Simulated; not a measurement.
## Effective band structure of PbSn3F16 (Pb on 25 % of the Sn sites, one arrangement)

How much of the parent's band structure survives the second element in PbSn3F16 (Pb on 25 % of the Sn sites, one arrangement)? Spin–orbit coupling is left out of the bands unless a step names it.

Method: DFT, LDA, plane-wave PAW, default files, scalar-relativistic, in the first sound run; inputs show where later runs differ.

The structure was built from a prototype and need not be the compound's stable phase.

## 1. The structure

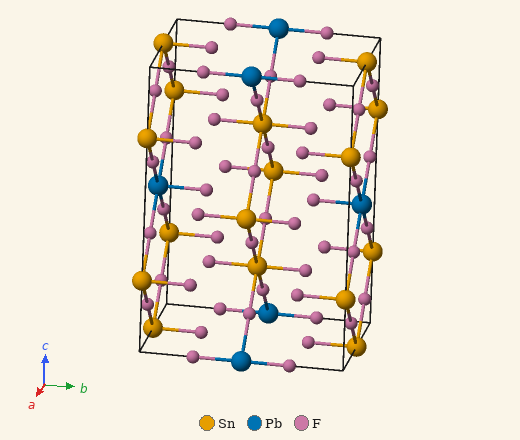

The starting structure, seen slightly off an axis (tin orange, lead blue, fluorine pink). This picture shows the conventional cell, with its axes. Some periodic images of atoms are drawn too.

## 2. Relaxation

Atoms near a foreign or missing neighbour move off the ideal sites, so they are relaxed first.

input.yaml reads:

```yaml
crystal:
  lattice:
    - [4.09925, 4.09925, 0.0]
    - [2.049625, -6.148875, 3.9775]
    - [6.148875, -2.049625, -3.9775]
  atoms:
    - { symbol: Sn, position: [0.0, 0.5, 0.5] }
    - { symbol: Sn, position: [0.5, 0.75, 0.75] }
    - { symbol: Sn, position: [0.0, 0.0, 0.0] }
    - { symbol: Pb, position: [0.5, 0.25, 0.25] }
    - { symbol: F, position: [0.25, 0.625, 0.625] }
    - { symbol: F, position: [0.75, 0.875, 0.875] }
    - { symbol: F, position: [0.25, 0.125, 0.125] }
    - { symbol: F, position: [0.75, 0.375, 0.375] }
    - { symbol: F, position: [0.25, 0.375, 0.375] }
    - { symbol: F, position: [0.75, 0.625, 0.625] }
    - { symbol: F, position: [0.25, 0.875, 0.875] }
    - { symbol: F, position: [0.75, 0.125, 0.125] }
    - { symbol: F, position: [0.763, 0.263, 0.737] }
    - { symbol: F, position: [0.263, 0.513, 0.987] }
    - { symbol: F, position: [0.763, 0.763, 0.237] }
    - { symbol: F, position: [0.263, 0.013, 0.487] }
    - { symbol: F, position: [0.237, 0.737, 0.263] }
    - { symbol: F, position: [0.737, 0.987, 0.513] }
    - { symbol: F, position: [0.237, 0.237, 0.763] }
    - { symbol: F, position: [0.737, 0.487, 0.013] }
kpoints:
  mp_grid: { grid: [6, 6, 6] }
scf:
  occupations: { method: fermi_dirac, width: 0.02 }
  n_extra_bands: 16
hamiltonian:
  xc: lda
  pseudopotentials: { kind: paw }
output:
  forces: true
relax:
  f_tol: 0.04
  max_steps: 40
```

Started as:

```console
$ dft run input.yaml --threads 8 --pin off --max-ram 12288MiB --backend cpu --events-out ev --progress --plain --runs-dir out
```

Numbers of over 12 decimals in the logs are rounded to 6 here.

Log:

```text
scf.n_extra_bands = 16 over 84 filled bands (N_el = 168.0): the run solves 100 bands
Engine: dft, aarch64-unknown-linux-gnu
Pseudopotentials: kind: paw
Pseudopotential: Sn, paw, valence charge 14, recommended cutoff 420 eV (normal), Sn.paw
Pseudopotential: Pb, paw, valence charge 14, recommended cutoff 420 eV (normal), Pb.paw
Pseudopotential: F, paw, valence charge 7, recommended cutoff 420 eV (normal), F.paw
Functional definition: SPW92
  exchange = slater_x
  correlation = pw_c
Crystal: 20 atoms, lattice volume = 267.349 Å³
Basis set: ecut = 420 eV, 5271 PW (Γ)
Bands: 100, of which v1, the nominal top of the filled ones, is band 84 counted from 1 (83 counted from 0)
Symmetry: 8 space group operations
Space group: Immm (ITA 71), of the structure as read, at distance tolerance 6.4e-5 Å
k-points: 46 of 216
Non-local potential: Sn, projectors of the file, l = 0: 2, l = 1: 2, l = 2: 2, l = 3: 2
Non-local potential: Pb, projectors of the file, l = 0: 2, l = 1: 2, l = 2: 2, l = 3: 2
Non-local potential: F, projectors of the file, l = 0: 2, l = 1: 2, l = 2: 1
PAW form: soft (Blöchl's): semilocal exchange-correlation on the pseudo side does not see the compensation charge
PAW frozen core: Sn, regenerated for the run's functional, and the local potential with it (the file was generated under x = pbe(κ = 0.804, μ = 0.219515), c = pbe(β = 0.066725))
PAW frozen core: Pb, regenerated for the run's functional, and the local potential with it (the file was generated under x = pbe(κ = 0.804, μ = 0.219515), c = pbe(β = 0.066725))
PAW frozen core: F, regenerated for the run's functional, and the local potential with it (the file was generated under x = pbe(κ = 0.804, μ = 0.219515), c = pbe(β = 0.066725))
PAW one-centre angular grid: Sn, 590 points (default); XC on 64 Gauss nodes
PAW one-centre angular grid: Pb, 590 points (default); XC on 64 Gauss nodes
PAW one-centre angular grid: F, 110 points (default); XC on 64 Gauss nodes
Initial density: superposition of atomic densities (neutral atoms: chi_scale 0, normalization atom), corrected by the library's trained network
Initial wavefunctions: pseudopotential atomic-orbital guess
Functional: x = slater, c = lda
SCF iter   1: F=—  HF=-41940.401824 eV  |F-HF|=—  |Δ(HF+E_count)|=         —  Δρ=2.10e-2  dr2=8.13e-1  ethr=1.77e-3  ⟨swp⟩=6.5  Hψ=19584  notcnv=0  defer=70
preconditioner: auto → Resta (q_TF=auto, 2.525 Å⁻¹)  ε∞=3.5  [insulator: Δε(μ)=2.939 eV  Ē_g=18.681 eV  σ=0.020 eV  W_gap=1.00  n_scr=72 (ndim 8)  ℏωp=29.4 eV  f_vac=0.120  D(μ)=0.00/eV (n_scr^D=0)  ε∞_Penn≈3.5]
SCF iter   2: F=—  HF=-41940.163256 eV  |F-HF|=—  |Δ(HF+E_count)|=   2.39e-1  Δρ=5.07e-3  dr2=2.38e-2  ethr=4.84e-4  ⟨swp⟩=2.6  Hψ=7571  notcnv=0  defer=550
SCF iter   3: F=—  HF=-41940.155622 eV  |F-HF|=—  |Δ(HF+E_count)|=   7.63e-3  Δρ=2.16e-3  dr2=6.96e-3  ethr=1.42e-5  ⟨swp⟩=2.9  Hψ=7448  notcnv=0  defer=550
SCF iter   4: F=—  HF=-41940.153704 eV  |F-HF|=—  |Δ(HF+E_count)|=   1.92e-3  Δρ=8.08e-4  dr2=1.17e-3  ethr=4.14e-6  ⟨swp⟩=2.0  Hψ=6672  notcnv=0  defer=550
SCF iter   5: F=—  HF=-41940.153449 eV  |F-HF|=—  |Δ(HF+E_count)|=   2.55e-4  Δρ=2.35e-4  dr2=9.84e-5  ethr=6.97e-7  ⟨swp⟩=2.0  Hψ=7119  notcnv=0  defer=550
SCF iter   6: F=-41940.153451 eV  HF=-41940.153451 eV  |F-HF|=2.30e-7  |Δ(HF+E_count)|=   2.29e-6  Δρ=4.84e-5  dr2=8.96e-6  ethr=2.38e-8  ⟨swp⟩=5.0  Hψ=17416  notcnv=0
SCF 1 converged in 6 iterations: F = -41940.153451 eV  dr2 = 8.96e-6
  greatest PAW one-centre occupation: 0.997 electrons in one spin orbital (limit 2), on the Sn atom at site 1 (counted from 0), in its partial waves of l = 2
relax step   1: F+E_penalty+E_count = -41940.15345106 eV  Δ(F+E_penalty+E_count) = +0.000e0 eV  max|allowed force component| = 2.073e0 eV/Å  Δτ_max = 0.0000 Å  (6 SCF iters, dr2 threshold 4.00e-5 eV, accepted)
Initial density: handed on by an earlier stage of this run
Initial wavefunctions: those handed on with the density
iter 1 solved again at ethr=1.40e-4 eV; its pass at ethr=3.10e-3 eV (dr2=2.35e-1 eV) is discarded
SCF iter   1: F=—  HF=-41940.636492 eV  |F-HF|=—  |Δ(HF+E_count)|=         —  Δρ=1.82e-2  dr2=2.36e-1  ethr=1.40e-4  ⟨swp⟩=2.0  Hψ=18906  notcnv=0  defer=446
preconditioner: auto → Resta (q_TF=auto, 2.525 Å⁻¹)  ε∞=3.5  [insulator: Δε(μ)=2.769 eV  Ē_g=18.757 eV  σ=0.020 eV  W_gap=1.00  n_scr=72 (ndim 8)  ℏωp=29.4 eV  f_vac=0.105  D(μ)=0.00/eV (n_scr^D=0)  ε∞_Penn≈3.5]
SCF iter   2: F=—  HF=-41940.574988 eV  |F-HF|=—  |Δ(HF+E_count)|=   6.15e-2  Δρ=8.35e-3  dr2=3.92e-2  ethr=1.40e-4  ⟨swp⟩=2.1  Hψ=7602  notcnv=0  defer=446
SCF iter   3: F=—  HF=-41940.569571 eV  |F-HF|=—  |Δ(HF+E_count)|=   5.42e-3  Δρ=3.32e-3  dr2=1.23e-2  ethr=2.33e-5  ⟨swp⟩=2.3  Hψ=7887  notcnv=0  defer=543
SCF iter   4: F=—  HF=-41940.567550 eV  |F-HF|=—  |Δ(HF+E_count)|=   2.02e-3  Δρ=7.79e-4  dr2=7.10e-4  ethr=7.31e-6  ⟨swp⟩=2.0  Hψ=7855  notcnv=0  defer=544
SCF iter   5: F=—  HF=-41940.567566 eV  |F-HF|=—  |Δ(HF+E_count)|=   1.54e-5  Δρ=2.69e-4  dr2=1.56e-4  ethr=4.23e-7  ⟨swp⟩=2.1  Hψ=7434  notcnv=0  defer=547
SCF iter   6: F=-41940.567524 eV  HF=-41940.567532 eV  |F-HF|=8.15e-6  |Δ(HF+E_count)|=   3.33e-5  Δρ=8.40e-5  dr2=1.80e-5  ethr=5.95e-8  ⟨swp⟩=3.7  Hψ=18536  notcnv=0
SCF 2 converged in 6 iterations: F = -41940.567524 eV  dr2 = 1.80e-5
  greatest PAW one-centre occupation: 0.998 electrons in one spin orbital (limit 2), on the Sn atom at site 1 (counted from 0), in its partial waves of l = 2
relax step   2: F+E_penalty+E_count = -41940.56752412 eV  Δ(F+E_penalty+E_count) = -4.141e-1 eV  max|allowed force component| = 2.905e-1 eV/Å  Δτ_max = 0.0752 Å  (6 SCF iters, dr2 threshold 1.00e-4 eV, accepted)
SCF iter   1: F=—  HF=-41940.578030 eV  |F-HF|=—  |Δ(HF+E_count)|=         —  Δρ=2.44e-3  dr2=3.74e-3  ethr=2.74e-5  ⟨swp⟩=3.4  Hψ=9852  notcnv=0  defer=548
preconditioner: auto → Resta (q_TF=auto, 2.525 Å⁻¹)  ε∞=3.5  [insulator: Δε(μ)=2.530 eV  Ē_g=18.743 eV  σ=0.020 eV  W_gap=1.00  n_scr=72 (ndim 8)  ℏωp=29.4 eV  f_vac=0.103  D(μ)=0.00/eV (n_scr^D=0)  ε∞_Penn≈3.5]
SCF iter   2: F=—  HF=-41940.577505 eV  |F-HF|=—  |Δ(HF+E_count)|=   5.25e-4  Δρ=1.18e-3  dr2=8.24e-4  ethr=2.23e-6  ⟨swp⟩=2.0  Hψ=8694  notcnv=0  defer=548
SCF iter   3: F=—  HF=-41940.577414 eV  |F-HF|=—  |Δ(HF+E_count)|=   9.12e-5  Δρ=5.37e-4  dr2=2.40e-4  ethr=4.90e-7  ⟨swp⟩=2.0  Hψ=7368  notcnv=0  defer=548
SCF iter   4: F=—  HF=-41940.577373 eV  |F-HF|=—  |Δ(HF+E_count)|=   4.05e-5  Δρ=7.63e-5  dr2=1.56e-5  ethr=1.43e-7  ⟨swp⟩=2.0  Hψ=7370  notcnv=0  defer=548
SCF iter   5: F=-41940.577367 eV  HF=-41940.577370 eV  |F-HF|=2.65e-6  |Δ(HF+E_count)|=   3.52e-6  Δρ=4.80e-5  dr2=4.26e-6  ethr=3.14e-9  ⟨swp⟩=5.0  Hψ=16830  notcnv=0
SCF 3 converged in 5 iterations: F = -41940.577367 eV  dr2 = 4.26e-6
relax step   3: F+E_penalty+E_count = -41940.57736691 eV  Δ(F+E_penalty+E_count) = -9.843e-3 eV  max|allowed force component| = 8.044e-2 eV/Å  Δτ_max = 0.0114 Å  (5 SCF iters, dr2 threshold 5.27e-6 eV, accepted)
SCF iter   1: F=—  HF=-41940.578567 eV  |F-HF|=—  |Δ(HF+E_count)|=         —  Δρ=8.64e-4  dr2=5.60e-4  ethr=4.64e-6  ⟨swp⟩=2.2  Hψ=9646  notcnv=0  defer=548
preconditioner: auto → Resta (q_TF=auto, 2.525 Å⁻¹)  ε∞=3.5  [insulator: Δε(μ)=2.479 eV  Ē_g=18.740 eV  σ=0.020 eV  W_gap=1.00  n_scr=72 (ndim 8)  ℏωp=29.4 eV  f_vac=0.102  D(μ)=0.00/eV (n_scr^D=0)  ε∞_Penn≈3.5]
SCF iter   2: F=—  HF=-41940.578436 eV  |F-HF|=—  |Δ(HF+E_count)|=   1.31e-4  Δρ=4.09e-4  dr2=1.31e-4  ethr=3.33e-7  ⟨swp⟩=2.3  Hψ=8522  notcnv=0  defer=548
SCF iter   3: F=—  HF=-41940.578426 eV  |F-HF|=—  |Δ(HF+E_count)|=   1.06e-5  Δρ=1.74e-4  dr2=5.37e-5  ethr=7.81e-8  ⟨swp⟩=2.0  Hψ=7376  notcnv=0  defer=548
SCF iter   4: F=—  HF=-41940.578451 eV  |F-HF|=—  |Δ(HF+E_count)|=   2.58e-5  Δρ=3.59e-5  dr2=4.76e-6  ethr=3.20e-8  ⟨swp⟩=2.0  Hψ=7373  notcnv=0  defer=548
SCF iter   5: F=—  HF=-41940.578450 eV  |F-HF|=—  |Δ(HF+E_count)|=   1.50e-6  Δρ=1.34e-5  dr2=4.50e-7  ethr=2.84e-9  ⟨swp⟩=2.2  Hψ=6208  notcnv=0  defer=548
SCF iter   6: F=—  HF=-41940.578450 eV  |F-HF|=—  |Δ(HF+E_count)|=   7.22e-8  Δρ=8.76e-6  dr2=1.30e-7  ethr=5.95e-11  ⟨swp⟩=6.0  Hψ=18955  notcnv=0
SCF iter   7: F=-41940.578450 eV  HF=-41940.578450 eV  |F-HF|=1.66e-9  |Δ(HF+E_count)|=   2.80e-8  Δρ=1.97e-6  dr2=6.97e-9  ethr=5.95e-11  ⟨swp⟩=5.0  Hψ=16244  notcnv=0
SCF 4 converged in 7 iterations: F = -41940.578450 eV  dr2 = 6.97e-9
relax step   4: F+E_penalty+E_count = -41940.57844972 eV  Δ(F+E_penalty+E_count) = -1.083e-3 eV  max|allowed force component| = 2.897e-2 eV/Å  Δτ_max = 0.0067 Å  (7 SCF iters, accepted)
SCF converged after 7 iterations
Free energy (F): -41940.578450 eV
Harris-Foulkes:  -41940.578450 eV  (|F-HF|=1.66e-9)
Internal energy: -41940.578450 eV  (E = F + TS)
E sigma→0 (E₀):  -41940.578450 eV
Fermi energy:    3.413148 eV
--- Per-component energies (eV) ---
  E_band       = -1213.546371
  E_kinetic    = 4135.042076
  E_local      = -14036.012348  (includes V_loc(G=0)·N_el)
  E_nonlocal   = 1500.185284
  E_hartree    = 5879.396493
  E_xc         = -2576.965067
  E_vxc        = -2014.001951  (∫ρ·V_xc dr)
  E_paw        = -25141.061606  (= ΣΔE_a)
  E_vpaw       = -2557.585407  (= ΣTr[D̂ρ^β])
  E_aug_tail   = 0.032417  (compensation charges beyond the density's cutoff)
  E_ewald      = -11704.204707
  E_core_change = 3.009009  (= ΣΔE_core)
  E_smearing   = -0.000000  (= −TS)
  E_closure    = -0.000000  (closes the sum)
  Σ components = -41940.578450   (vs F -41940.578450, Δ=0.00e0)
--- Forces (eV/Å), atoms counted from 1 ---
  atom   1  Sn    -0.01896195     0.01896195     0.00000000
  atom   2  Sn    -0.00000000     0.00000000     0.00000000
  atom   3  Sn     0.01896195    -0.01896195     0.00000000
  atom   4  Pb    -0.00000000    -0.00000000     0.00000000
  atom   5  F      0.00673434     0.00071806    -0.00000000
  atom   6  F     -0.00673434    -0.00071806    -0.00000000
  atom   7  F     -0.00034136    -0.00174819    -0.00000000
  atom   8  F      0.00034136     0.00174819    -0.00000000
  atom   9  F     -0.00174819    -0.00034136    -0.00000000
  atom  10  F     -0.00071806    -0.00673434    -0.00000000
  atom  11  F      0.00071806     0.00673434    -0.00000000
  atom  12  F      0.00174819     0.00034136    -0.00000000
  atom  13  F      0.00779141    -0.00779141     0.00476453
  atom  14  F      0.00000000    -0.00000000    -0.00463211
  atom  15  F     -0.00779141     0.00779141     0.00476453
  atom  16  F     -0.00000000     0.00000000     0.02897324
  atom  17  F      0.00779141    -0.00779141    -0.00476453
  atom  18  F     -0.00000000     0.00000000     0.00463211
  atom  19  F     -0.00779141     0.00779141    -0.00476453
  atom  20  F      0.00000000    -0.00000000    -0.02897324
  max |Σ_I F_I| component: 1.41e-18 eV/Å
--- Relaxed structure (4 steps of the walk, 4 accepted, 0 SCFs on fresh bases) ---
  F+E_penalty+E_count = -41940.57844972 eV   max|allowed force component| = 2.897e-2 eV/Å
  atoms:
    - { symbol: Sn, position: [0, 0.505011, 0.505011] }
    - { symbol: Sn, position: [0.500000, 0.75, 0.75] }
    - { symbol: Sn, position: [-8.653173592847854e-19, -0.00501138, -0.00501138] }
    - { symbol: Pb, position: [0.500000, 0.250000, 0.250000] }
    - { symbol: F, position: [0.250373, 0.627782, 0.627782] }
    - { symbol: F, position: [0.749627, 0.872218, 0.872218] }
    - { symbol: F, position: [0.241686, 0.118632, 0.118632] }
    - { symbol: F, position: [0.758314, 0.381368, 0.381368] }
    - { symbol: F, position: [0.241686, 0.381368, 0.381368] }
    - { symbol: F, position: [0.749627, 0.627782, 0.627782] }
    - { symbol: F, position: [0.250373, 0.872218, 0.872218] }
    - { symbol: F, position: [0.758314, 0.118632, 0.118632] }
    - { symbol: F, position: [0.762872, 0.269578, 0.743834] }
    - { symbol: F, position: [0.263263, 0.513263, 0.986737] }
    - { symbol: F, position: [0.762872, 0.756166, 0.230422] }
    - { symbol: F, position: [0.254226, 0.00422582, 0.495774] }
    - { symbol: F, position: [0.237128, 0.743834, 0.269578] }
    - { symbol: F, position: [0.736737, 0.986737, 0.513263] }
    - { symbol: F, position: [0.237128, 0.230422, 0.756166] }
    - { symbol: F, position: [0.745774, 0.495774, 0.00422582] }
```

It took 55 s on 8 threads of Arm Neoverse N1, shared host; peak memory 1.9 GiB; 7.2 min of CPU time.

Step by step:

| step | energy less that of the first step (eV) | largest force component (eV/Å) |
| --- | --- | --- |
| 1 | 0.0000 | 2.0734 |
| 2 | -0.4141 | 0.2905 |
| 3 | -0.4239 | 0.0804 |
| 4 | -0.4250 | 0.0290 |

The run keeps the 8 symmetry operations that it works with, so distortions that break them were not tested.

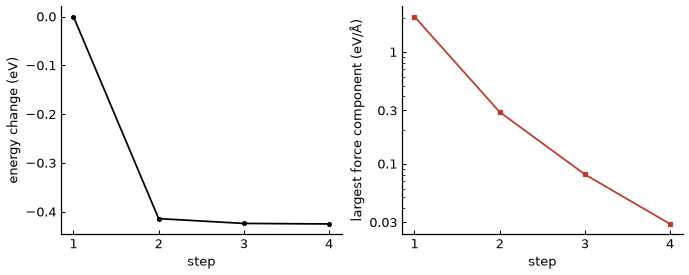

Energy and largest force along the relaxation.

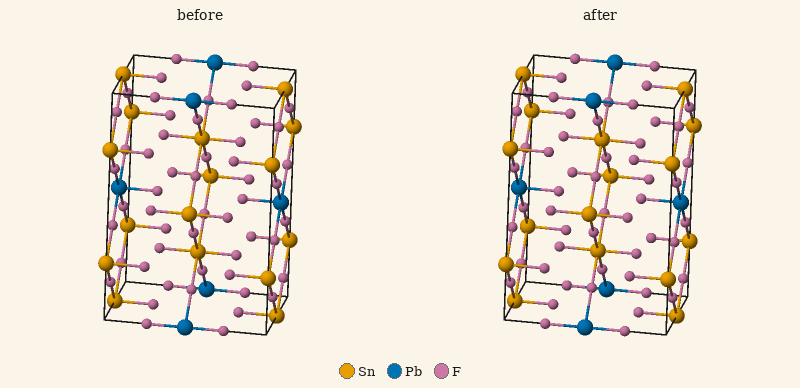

Before and after, at one scale.

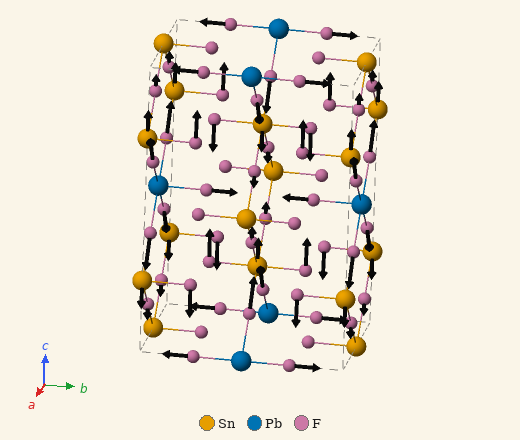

Displacements in the relaxation, exaggerated; the longest in the cell stands for 0.09 Å. Some periodic images of atoms are drawn too.

The atoms that moved most (Å):

| atom | dx | dy | dz | length |
| --- | --- | --- | --- | --- |
| F12 | -0.018 | 0.086 | 0.000 | 0.088 |
| F7 | -0.086 | 0.018 | 0.000 | 0.088 |
| F9 | 0.018 | -0.086 | 0.000 | 0.088 |
| F8 | 0.086 | -0.018 | 0.000 | 0.088 |
| F13 | 0.055 | -0.055 | -0.001 | 0.078 |
| F15 | -0.055 | 0.055 | -0.001 | 0.078 |
| F19 | -0.055 | 0.055 | 0.001 | 0.078 |
| F17 | 0.055 | -0.055 | 0.001 | 0.078 |

This step gave:

```yaml
free_energy: -41940.5784 eV
fermi_energy: 3.413 eV
gap_by_band_count: 2.469 eV
symmetry_operations: 8
```

The relaxation ends 21 meV an atom lower, with a largest force component of 0.029 eV/Å.

(Continued in part 2 of 3.)

[Logs are printed without paths, hosts, clocks, repeated set-up lines and the standing remarks that a program may print on its own settings, such as how far it seeks lower states.]

[Hosts, paths, dates, database ids (printed as entryN), source tags and the programs' standing remarks are cut or masked in the printed files.]

[Maps of the electrostatic potential energy from the program leave out the sawtooth potential of an applied field or a dipole correction, so their vacuum need not be flat; work functions include it.]
